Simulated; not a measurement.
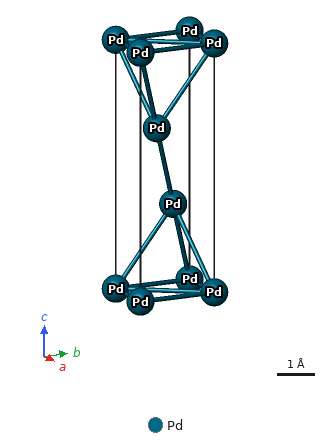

The structure (ball-and-stick view of the cell of the calculation, seen slightly off an axis). Near neighbours in the crystal (not all of them lie inside the picture): Pd has 12 Pd at 2.79 Å.

## Single-point calculation of Pd

The run: single-point calculation of Pd (3 atoms in the cell). Method and program: DFT, PBE, plane waves, PAW, no spin polarisation.

The structure was built on a prototype by a generator; it need not be a known phase.

What the program printed
```
Engine: dft, x86_64-unknown-linux-gnu
Pseudopotentials: kind: paw
Pseudopotential: Pd, paw, valence charge 18, recommended cutoff 420 eV (normal), Pd.paw
Functional definition: PBE
  parameter kappa = 0.804
  parameter beta = 0.06672455060314922
  exchange = pbe_x(kappa = kappa, mu = beta*pi^2/3)
  correlation = pbe_c(beta = beta)
Crystal: 3 atoms, lattice volume = 45.957 Å³
Basis set: ecut = 420 eV, 911 PW (Γ), exchange–correlation on 40×40×96 points (8 copies of the dense FFT grid, shifted against one another)
Bands: 33, of which v1, the nominal top of the filled ones, is band 27 counted from 1 (26 counted from 0)
Symmetry: 36 space group operations
Space group: R-3m (ITA 166), of the structure as read, at distance tolerance 3.6e-5 Å
k-points: 128 of 1176
Non-local potential: Pd, projectors of the file, l = 0: 2, l = 1: 2, l = 2: 2, l = 3: 1
PAW form: soft (Blöchl's): semilocal exchange-correlation on the pseudo side does not see the compensation charge
PAW one-centre angular grid: Pd, 590 points (default); XC on 64 Gauss nodes
Initial density: superposition of atomic densities (neutral atoms: chi_scale 0, normalization atom), corrected by the library's trained network
Initial wavefunctions: pseudopotential atomic-orbital guess
Functional: x = pbe(κ = 0.804, μ = 0.2195149727645171), c = pbe(β = 0.06672455060314922)
SCF iter   1: F=—  HF=-20918.550566 eV  |F-HF|=—  |Δ(HF+E_count)|=         —  Δρ=4.46e-3  dr2=4.13e-3  ethr=1.77e-3  ⟨swp⟩=5.3  Hψ=17013  notcnv=0
SCF iter   2: F=—  HF=-20918.550520 eV  |F-HF|=—  |Δ(HF+E_count)|=   4.61e-5  Δρ=2.15e-3  dr2=5.23e-4  ethr=7.65e-6  ⟨swp⟩=2.1  Hψ=7138  notcnv=0
SCF iter   3: F=—  HF=-20918.550801 eV  |F-HF|=—  |Δ(HF+E_count)|=   2.81e-4  Δρ=6.06e-4  dr2=5.31e-5  ethr=9.68e-7  ⟨swp⟩=1.0  Hψ=4159  notcnv=0
SCF iter   4: F=—  HF=-20918.550840 eV  |F-HF|=—  |Δ(HF+E_count)|=   3.90e-5  Δρ=8.61e-5  dr2=1.62e-6  ethr=9.83e-8  ⟨swp⟩=2.3  Hψ=5937  notcnv=0
iter 5 did not close the SCF: its close was put off for the readings that it lacked (scf_convergence_deferred on its scf_iter line)
SCF iter   5: F=-20918.550841 eV  HF=-20918.550841 eV  |F-HF|=8.72e-9  |Δ(HF+E_count)|=   8.89e-7  Δρ=1.54e-5  dr2=9.25e-8  ethr=3.00e-9  ⟨swp⟩=2.6  Hψ=6912  notcnv=0
SCF iter   6: F=-20918.550841 eV  HF=-20918.550841 eV  |F-HF|=9.09e-10  |Δ(HF+E_count)|=   2.23e-8  Δρ=4.45e-6  dr2=5.95e-9  ethr=1.71e-10  ⟨swp⟩=4.1  Hψ=14214  notcnv=0
SCF 1 converged in 6 iterations: F = -20918.550841 eV  dr2 = 5.95e-9
  greatest PAW one-centre occupation: 0.999 electrons in one spin orbital (limit 2), on the Pd atom at site 2 (counted from 0), in its partial waves of l = 0
SCF converged after 6 iterations
Free energy (F): -20918.550841 eV
Harris-Foulkes:  -20918.550841 eV  (|F-HF|=9.09e-10)
Internal energy: -20918.507393 eV  (E = F + TS)
E sigma→0 (E₀):  -20918.529117 eV
Entropy (-TS):   -0.043447 eV (-14.482 meV/atom)
Fermi energy:    18.829022 eV
--- Per-component energies (eV) ---
  E_band       = -455.339899
  E_kinetic    = 1539.441569
  E_local      = -5405.580514  (includes V_loc(G=0)·N_el)
  E_nonlocal   = 651.636614
  E_hartree    = 2190.654270
  E_xc         = -505.434568
  E_vxc        = -634.068869  (∫ρ·V_xc dr)
  E_paw        = -11250.602520  (= ΣΔE_a)
  E_vpaw       = -988.078815  (= ΣTr[D̂ρ^β])
  E_aug_tail   = 0.000598  (compensation charges beyond the density's cutoff)
  E_ewald      = -8138.622842
  E_smearing   = -0.043447  (= −TS)
  E_closure    = 0.000000  (closes the sum)
  Σ components = -20918.550841   (vs F -20918.550841, Δ=0.00e0)
--- Forces (eV/Å), atoms counted from 1 ---
  atom   1  Pd    -0.00000000    -0.00000000     0.00000000
  atom   2  Pd     0.00000000     0.00000000     0.00000000
  atom   3  Pd     0.00000000    -0.00000000    -0.00000000
  max |Σ_I F_I| component: 2.76e-27 eV/Å
--- Stress (GPa, compression-positive) ---
        0.269439       0.000000       0.000000
        0.000000       0.269439      -0.000000
        0.000000      -0.000000      -0.120725
  P = ⅓ Tr σ = 0.1394 GPa (1.394 kbar)
--- Band table (eV; the first three rows and the last of 128) ---
  k-point 0: bands = ["-65.1822", "-65.1479", "-65.1479", "-30.9809", "-30.9809", "-30.7484", "-30.7484", "-30.7484", "-30.7484", "-30.7112", "-30.7095", "-30.7095", "11.9616", "13.8977", "13.8977", "16.1514", "16.1557", "16.1557", "16.3035", "16.3035", "16.3035", "16.3035", "17.2226", "17.2226", "17.6699", "17.6699", "18.2421", "18.2421", "18.2421", "18.2421", "29.9443", "29.9443", "35.8272"]
  k-point 1: bands = ["-65.1808", "-65.1554", "-65.1418", "-31.0280", "-30.9229", "-30.7553", "-30.7553", "-30.7399", "-30.7399", "-30.7222", "-30.7110", "-30.7110", "12.0707", "13.7735", "13.8793", "16.1140", "16.1928", "16.1928", "16.2059", "16.2059", "16.3815", "16.3993", "16.3993", "17.6524", "17.6524", "17.9445", "17.9445", "18.3328", "18.5264", "18.5264", "28.0363", "31.9731", "35.6333"]
  k-point 2: bands = ["-65.1769", "-65.1633", "-65.1379", "-31.0586", "-30.8607", "-30.7597", "-30.7597", "-30.7538", "-30.7309", "-30.7309", "-30.7156", "-30.7156", "12.3862", "13.3937", "13.8340", "15.9830", "16.0205", "16.1370", "16.1370", "16.2895", "16.2895", "16.4443", "16.4443", "17.6159", "17.6159", "17.7142", "17.7142", "18.7290", "18.7290", "19.4072", "26.4954", "33.9755", "35.3236"]
  k-point 127: bands = ["-65.1271", "-65.1243", "-65.1243", "-31.0075", "-30.9831", "-30.9831", "-30.9086", "-30.9086", "-30.8755", "-30.8208", "-30.8208", "-30.8018", "14.9064", "14.9565", "14.9565", "15.2569", "15.2569", "15.2689", "15.9642", "15.9642", "16.2988", "17.1817", "17.5359", "17.5359", "18.6749", "18.7654", "18.7654", "24.2386", "24.9437", "24.9437", "26.0242", "27.0164", "27.0164"]
```

The run was set up as follows.

Input file
```yaml
crystal:
  lattice:
    - [2.7873852038, 0.0, 0.0]
    - [-1.3936926019, 2.4139463966, 0.0]
    - [0.0, 0.0, 6.8300973328]
  atoms:
    - { symbol: Pd, position: [0.0, 0.0, 0.0] }
    - { symbol: Pd, position: [0.3333333333, 0.6666666667, 0.3333333333] }
    - { symbol: Pd, position: [0.6666666667, 0.3333333333, 0.6666666667] }
basis:
  ecutwfc: 420
kpoints:
  mp_grid: { grid: [14, 14, 6] }
hamiltonian:
  xc: pbe
scf:
  occupations: { method: gaussian, width: 0.1 }
  mixing: { preconditioner: kerker }
output:
  forces: true
  eigenvalues: true
  stress: true
```

Run as:
```bash
dft run input.yaml --threads 1 --pin off --max-ram 2560MiB --backend cpu --events-out ev --progress --plain --runs-dir out
```

Key numbers

- outcome: converged
- space group (tolerance 0.01 Å): Fm-3m (225)
- electrons treated: 54
- free energy: −20918.5508 eV
- Fermi energy: 18.829 eV
- gap on the k-point mesh: none (metallic)
- pressure: 0.14 GPa
- largest force (length of the vector): under 0.001 eV/Å
- hardware: 1 thread of Intel Xeon (Sapphire Rapids), 16 GiB of memory available, shared host
- wall time: 4.6 s
- peak memory: 0.45 GiB

Remarks

Settings chosen away from the usual ones: kpoints.mp_grid.grid set to [14, 14, 6] (from [18, 18, 7]); scf.mixing.preconditioner set to kerker. These settings are looser than, or depart from, a standard set-up, so the numbers are not reference values for this system.
